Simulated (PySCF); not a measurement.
# C5H5Cl3O: runs on many settings

Aim: see how C5H5Cl3O (`CCC(=C=O)C(Cl)(Cl)Cl`) answers to the choice of functional, basis, grid and SCF options.

Programs: PySCF 2.14.0, with density-fitted response routines of our own. Each step states its level of theory. These are calculated values for one molecule in the gas phase, unless marked as measured. Atoms count from 0, in the outputs and in this text.

## Step 1: The starting structure

14 atoms, charge 0, multiplicity 1; geometry from: GFN2-xTB.

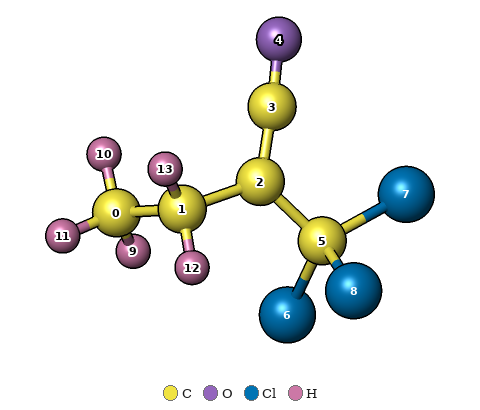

As it starts; carbon yellow, oxygen purple, chlorine blue, hydrogen pink, atoms numbered; sticks join atoms by distance.

## Step 2: Spin-spin couplings: HSE06/STO-3G

The job: settings as JSON, then the geometry in Å.

```
{"job": {"kind": "j", "xc": "HSE06", "basis": "STO-3G"}, "charge": 0, "multiplicity": 1}
C     -1.810262     0.268545    -0.283278
C     -0.738213    -0.446062     0.534348
C      0.640732     0.164584     0.331755
C      0.961351     1.276246     0.934482
O      1.184899     2.259286     1.502476
C      1.603980    -0.512014    -0.566628
Cl     0.949840    -0.705458    -2.218138
Cl     3.117978     0.419768    -0.672393
Cl     2.000022    -2.153908     0.039975
H     -1.555008     0.261115    -1.338900
H     -1.915560     1.300612     0.041326
H     -2.766135    -0.233363    -0.155781
H     -0.677864    -1.492350     0.234863
H     -0.996437    -0.407473     1.593728
```

Level: HSE06/STO-3G indirect spin-spin coupling, non-relativistic, gas phase.

Run with:

```bash
$ OMP_NUM_THREADS=1 python probes_run.py task.json out
```

One launch serves the whole session: the jobs run in the order shown.

The program printed:

```text
coarse grid: 14488 points
cycle   1  E = -1630.1450518427  dE =  7.433e-01  |g| = 8.125e-01  |ddm| = 5.280e+00
cycle   2  E = -1629.4268746896  dE =  7.182e-01  |g| = 1.879e+00  |ddm| = 2.945e+00
cycle   3  E = -1630.3153325606  dE = -8.885e-01  |g| = 3.721e-01  |ddm| = 2.137e+00
cycle   4  E = -1630.3609641010  dE = -4.563e-02  |g| = 7.776e-02  |ddm| = 6.166e-01
cycle   5  E = -1630.3626537865  dE = -1.690e-03  |g| = 1.236e-02  |ddm| = 8.770e-02
cycle   6  E = -1630.3627092546  dE = -5.547e-05  |g| = 1.598e-03  |ddm| = 2.082e-02
cycle   7  E = -1630.3627105113  dE = -1.257e-06  |g| = 3.673e-04  |ddm| = 2.914e-03
final grid: 129352 points
cycle   8  E = -1630.2805526752  dE = -5.180e-06  |g| = 4.708e-03  |ddm| = 1.519e-02
cycle   9  E = -1630.2805352097  dE =  1.747e-05  |g| = 9.255e-03  |ddm| = 1.659e-02
cycle  10  E = -1630.2805585670  dE = -2.336e-05  |g| = 1.726e-03  |ddm| = 1.186e-02
cycle  11  E = -1630.2805594838  dE = -9.168e-07  |g| = 2.516e-04  |ddm| = 2.355e-03
cycle  12  E = -1630.2805595024  dE = -1.860e-08  |g| = 3.504e-05  |ddm| = 3.445e-04
cycle  13  E = -1630.2805595026  dE = -2.747e-10  |g| = 2.083e-05  |ddm| = 6.829e-05
converged SCF energy = -1630.2805595026

Indirect spin-spin couplings (Hz)
  i      j    bonds     total        FC       PSO       DSO        SD
  0 C    9 H    1    106.709   105.995    -0.142     0.856         -
  0 C   10 H    1    105.976   105.304    -0.139     0.811         -
  0 C   11 H    1    104.098   103.463    -0.124     0.759         -
  0 C   12 H    2     -4.419    -4.364    -0.001    -0.054         -
  0 C   13 H    2     -4.473    -4.350    -0.011    -0.112         -
  1 C    9 H    2     -4.938    -4.917    -0.007    -0.015         -
  1 C   10 H    2     -4.912    -4.834    -0.019    -0.059         -
  1 C   11 H    2     -3.594    -3.561     0.049    -0.082         -
  1 C   12 H    1    108.984   108.049    -0.247     1.183         -
  1 C   13 H    1    109.357   108.516    -0.244     1.085         -
  2 C    9 H    3      1.521     1.171     0.044     0.306         -
  2 C   10 H    3      1.293     1.053     0.029     0.211         -
  2 C   11 H    3      5.430     5.557     0.128    -0.255         -
  2 C   12 H    2     -5.442    -5.861     0.097     0.323         -
  2 C   13 H    2     -5.280    -5.507     0.032     0.195         -
  3 C   10 H    4      0.267    -0.077    -0.006     0.350         -
  3 C   11 H    4     -0.202    -0.059     0.055    -0.197         -
  3 C   12 H    3      4.830     4.885     0.207    -0.261         -
  3 C   13 H    3      2.180     1.974    -0.069     0.276         -
  4 O    9 H    5      0.212     0.014     0.116     0.082         -
  5 C   11 H    4     -0.254    -0.167     0.057    -0.143         -
  5 C   12 H    3      3.933     3.443    -0.060     0.550         -
  5 C   13 H    3      3.987     4.033     0.065    -0.111         -
  9 H   10 H    2    -13.894   -12.332     0.525    -2.087         -
  9 H   11 H    2    -14.603   -12.929     0.559    -2.233         -
  9 H   12 H    3      2.429     2.301     0.039     0.089         -
  9 H   13 H    3      9.602    11.501     0.581    -2.479         -
 10 H   11 H    2    -14.474   -12.656     0.565    -2.384         -
 10 H   12 H    3      9.482    11.339     0.560    -2.418         -
 10 H   13 H    3      2.761     2.871     0.014    -0.124         -
 11 H   12 H    3      2.387     2.353     0.015     0.018         -
 11 H   13 H    3      1.542     1.783     0.055    -0.296         -
 12 H   13 H    2    -14.354   -13.351     0.453    -1.456         -
```

Wall time 21 s (1 thread of Arm Neoverse N1, shared host); peak memory 0.68 GiB.

This basis has no tight s functions, so the Fermi-contact terms are rough.

A choice of the couplings up to four bonds, sorted by the number of bonds, with means over like pairs; isotopes 13C, 1H, 17O:

```
   pair  bonds  J (Hz)  Fermi contact (Hz)
 C1–H12      1   109.2               108.3
  C0–H9      1   105.6               104.9
H12–H13      2   -14.4               -13.4
 H9–H10      2   -14.3               -12.6
 C2–H12      2    -5.4                -5.7
  C1–H9      2    -4.5                -4.4
 C0–H12      2    -4.4                -4.4
 H9–H12      3     4.7                 5.4
 C5–H12      3     4.0                 3.7
 C3–H12      3     3.5                 3.4
  C2–H9      3     2.7                 2.6
```

The spin-dipole term was not solved, so all couplings lack that part.

The response was solved for the nuclei of H alone, so couplings that need other nuclei can be missing.

Quadrupole couplings from the field gradients of the same density:

```
atom  isotope  eQq/h (MHz)     η
 Cl7     35Cl        -73.1  0.00
 Cl6     35Cl        -72.1  0.01
 Cl8     35Cl        -72.1  0.02
  O4      17O        7.410  0.14
```

## Step 3: Nuclear shieldings: PBE0/def2-SVP

Same as in step 2 but for these lines:

```diff
@@ -1,2 +1,2 @@
-{"job": {"kind": "j", "xc": "HSE06", "basis": "STO-3G"}, "charge": 0, "multiplicity": 1}
+{"job": {"kind": "nmr", "xc": "PBE0", "basis": "def2-SVP", "pop": true, "scf": {"guess": "vsap"}}, "charge": 0, "multiplicity": 1}
 C     -1.810262     0.268545    -0.283278
```

With the program's defaults for keys left out, this is: GIAO PBE0/def2-SVP NMR shielding, non-relativistic, gas phase.

The program printed:

```text
final grid: 129352 points
cycle   1  E = -1640.4796916769  dE =  5.087e+00  |g| = 4.945e+00  |ddm| = 1.472e+01
cycle   2  E = -1591.1027211886  dE =  4.938e+01  |g| = 1.277e+01  |ddm| = 6.658e+01
cycle   3  E = -1646.4328659507  dE = -5.533e+01  |g| = 2.494e+00  |ddm| = 6.608e+01
cycle   4  E = -1647.1514283873  dE = -7.186e-01  |g| = 1.792e+00  |ddm| = 4.348e+00
cycle   5  E = -1647.8535947444  dE = -7.022e-01  |g| = 5.756e-01  |ddm| = 2.559e+00
cycle   6  E = -1647.8828291739  dE = -2.923e-02  |g| = 4.692e-01  |ddm| = 9.353e-01
cycle   7  E = -1647.9272735688  dE = -4.444e-02  |g| = 8.975e-02  |ddm| = 4.973e-01
cycle   8  E = -1647.9289570080  dE = -1.683e-03  |g| = 2.102e-02  |ddm| = 1.030e-01
cycle   9  E = -1647.9290566426  dE = -9.963e-05  |g| = 7.359e-03  |ddm| = 3.220e-02
cycle  10  E = -1647.9290698747  dE = -1.323e-05  |g| = 1.197e-03  |ddm| = 1.297e-02
cycle  11  E = -1647.9290703120  dE = -4.373e-07  |g| = 3.566e-04  |ddm| = 2.535e-03
cycle  12  E = -1647.9290703438  dE = -3.177e-08  |g| = 9.127e-05  |ddm| = 5.481e-04
cycle  13  E = -1647.9290703461  dE = -2.319e-09  |g| = 4.494e-05  |ddm| = 1.863e-04
cycle  14  E = -1647.9290703466  dE = -4.802e-10  |g| = 1.241e-05  |ddm| = 7.876e-05
converged SCF energy = -1647.9290703466

GIAO shielding tensors (ppm)
atom      isotropic    diamagn.    paramagn.     s11        s22        s33       span
  0 C      179.843     243.447     -63.605    164.867    178.917    195.744     30.877
  1 C      171.922     242.072     -70.150    160.081    172.355    183.330     23.249
  2 C      141.543     267.133    -125.590    125.262    139.807    159.560     34.297
  3 C       12.107     266.528    -254.420    -58.673     -7.169    102.164    160.836
  4 O      -29.317     397.941    -427.258   -183.098    -79.720    174.867    357.965
  5 C       76.798     238.089    -161.290     59.197     74.566     96.632     37.435
  6 Cl     537.303    1144.727    -607.424    223.426    424.962    963.522    740.096
  7 Cl     568.990    1142.566    -573.576    292.925    405.394   1008.651    715.726
  8 Cl     517.090    1143.621    -626.531    190.003    387.315    973.951    783.948
  9 H       30.064      29.709       0.355     24.689     31.658     33.846      9.157
 10 H       31.061      30.192       0.869     26.759     29.204     37.220     10.460
 11 H       30.823      27.792       3.031     26.002     27.647     38.819     12.818
 12 H       29.745      29.060       0.685     24.779     30.599     33.857      9.077
 13 H       29.474      29.284       0.189     23.858     28.576     35.986     12.128
```

Run time: 50 s. Hardware: 1 thread of Arm Neoverse N1, shared host; peak memory 0.77 GiB.

Shifts follow as δ = σ(reference) − σ, with reference shieldings (ppm) from runs at the same level and on the same kind of geometry: 1H TMS 31.81, 13C TMS 196.2, 17O H2O 344.6. The references are single molecules in the gas phase, so shifts against H2O, NH3, PH3, H3PO4 or CFCl3 are not on the usual liquid scales and can be off by tens of ppm. Atoms listed in one row are averaged.

```csv
atoms,environment,σ (ppm),δ (ppm)
C3,central carbon of a ketene,12.1,184.0
C5,allylic fully substituted sp3 carbon bonded to 3 Cl,76.8,119.4
C2,terminal carbon of a ketene,141.5,54.6
C1,allylic sp3 CH2,171.9,24.2
C0,methyl carbon,179.8,16.3
"H12, H13",hydrogen on an allylic sp3 CH2,29.61,2.20
"H9, H10, H11",hydrogen on a methyl carbon,30.65,1.16
O4,carbonyl oxygen,-29.3,373.9
"Cl6, Cl7, Cl8",chlorine bonded to C,541,–
```

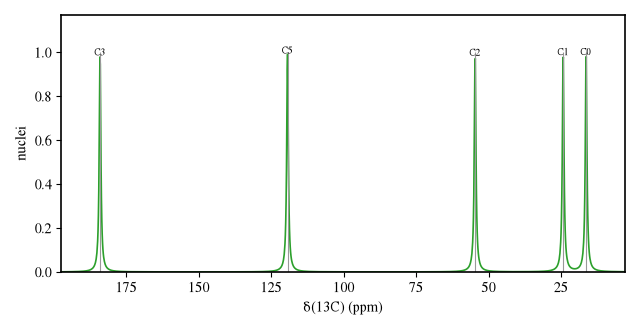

13C lines at the computed shifts, without couplings. Lines are broadened to a width of 0.67 ppm (Lorentzian).

Charges from the same density, by scheme (e):

```
        atoms  Mulliken    IAO  Hirshfeld  ESP fit
           C0     -0.04  -0.41      -0.12    -0.20
           C1      0.03  -0.23      -0.06     0.10
           C2     -0.27  -0.22      -0.10    -0.32
           C3      0.23   0.45       0.19     0.65
           O4     -0.04  -0.25      -0.12    -0.32
           C5     -0.07   0.05       0.11    -0.57
Cl6, Cl7, Cl8     -0.02  -0.04      -0.03     0.12
```

IAO charges:

C0 -0.41; C1 -0.23; C2 -0.22; C3 0.45; O4 -0.25; C5 0.05; Cl6 -0.04; Cl7 -0.03; Cl8 -0.05; H9 0.15; H10 0.14; H11 0.14; H12 0.16; H13 0.15

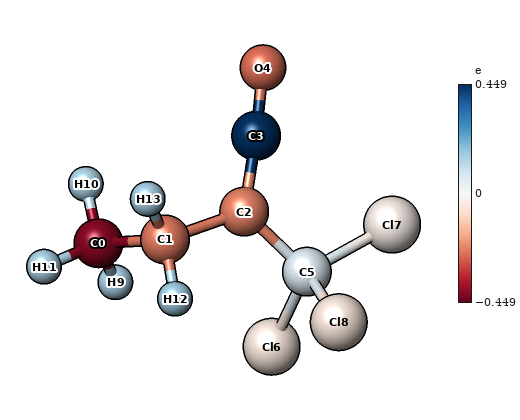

IAO charges, as colours on the atoms.

Mayer bond orders: C0–C1 1.10, C1–C2 0.97, C2–C3 1.72, C3–O4 2.33, C2–C5 0.97, C5–Cl6 1.05, C5–Cl7 1.05, C5–Cl8 1.04.

[end of part 1 of 2]
